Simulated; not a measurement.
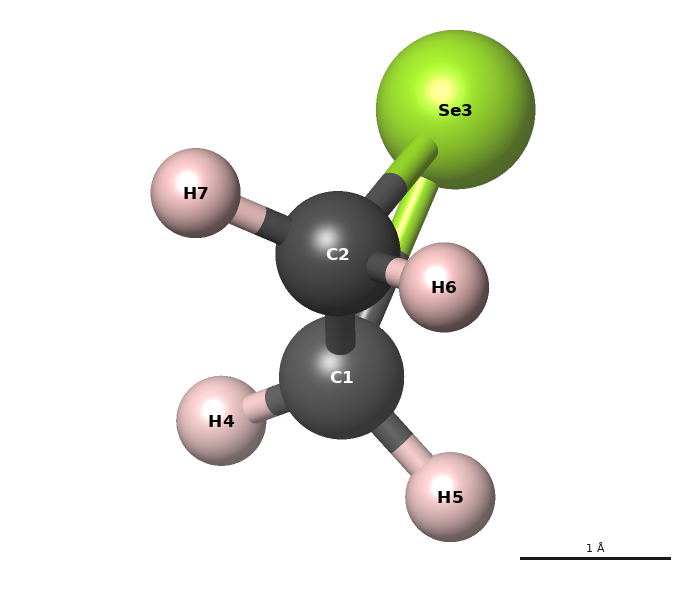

The picture comes from a calculation with the program.

The atoms are numbered. Geometry: moved along internal coordinates away from the minimum.

Give these bond angles: C2–C1–Se3, C2–C1–H4, C2–C1–H5, Se3–C1–H4, Se3–C1–H5, H4–C1–H5, C1–C2–Se3, C1–C2–H6, C1–C2–H7, Se3–C2–H6, Se3–C2–H7, H6–C2–H7, C1–Se3–C2.

| angle | degrees |
| --- | --- |
| C2–C1–Se3 | 68.0 |
| C2–C1–H4 | 130.4 |
| C2–C1–H5 | 118.4 |
| Se3–C1–H4 | 116.0 |
| Se3–C1–H5 | 113.8 |
| H4–C1–H5 | 105.0 |
| C1–C2–Se3 | 68.0 |
| C1–C2–H6 | 118.4 |
| C1–C2–H7 | 118.4 |
| Se3–C2–H6 | 113.8 |
| Se3–C2–H7 | 113.8 |
| H6–C2–H7 | 115.4 |
| C1–Se3–C2 | 43.9 |

Run time: the run behind this (7 atoms in its input) took 1.8 s on 2 threads (processor not recorded). The program was a development build.
